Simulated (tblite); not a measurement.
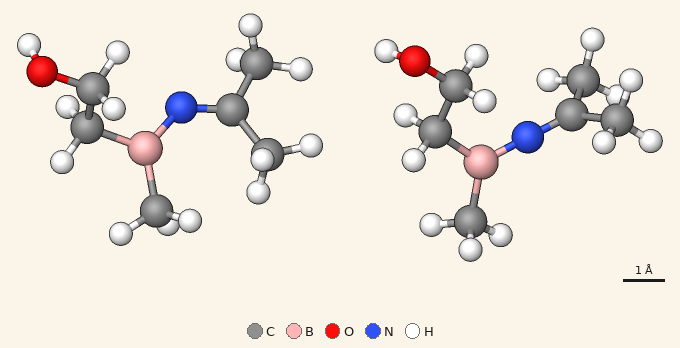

Two geometries of C$_{6}$H$_{14}$BNO, drawn at one scale. One is the start of a relaxation, the other its converged end. The picture is a ball-and-stick view, seen at a tilt.

Theory: GFN2-xTB geometry optimisation, gas phase (tblite 0.8.0). 

**Which geometry has the lower energy?**

The right one is the relaxed one. The energy falls by 125.3 kJ/mol in 124 geometry steps. The atom that moves furthest after the best rigid fit is an H atom (2.13 Å). By element the largest moves are H 2.13 Å, C 1.20 Å, O 0.87 Å, N 0.79 Å, B 0.41 Å. Among the contacts that change: B–N 1.532 → 1.343 Å, C–N 1.289 → 1.245 Å, C–H 1.135 → 1.101 Å, C–H 1.116 → 1.089 Å. Bond angles that change, for instance: B–N–C 129.2° → 176.7°, N–C–C 117.0° → 122.0°, C–C–C 119.6° → 116.0°. Groups turn about C–C by about 55°, C–C by about 45°, B–C by about 40°.

Timing: the GFN2-xTB geometry optimisation behind this (23 atoms in its input) took 1.7 s of wall time on one thread of Arm Neoverse N1, with a peak memory of 0.18 GiB. The host was shared with other jobs, which can slow a run.
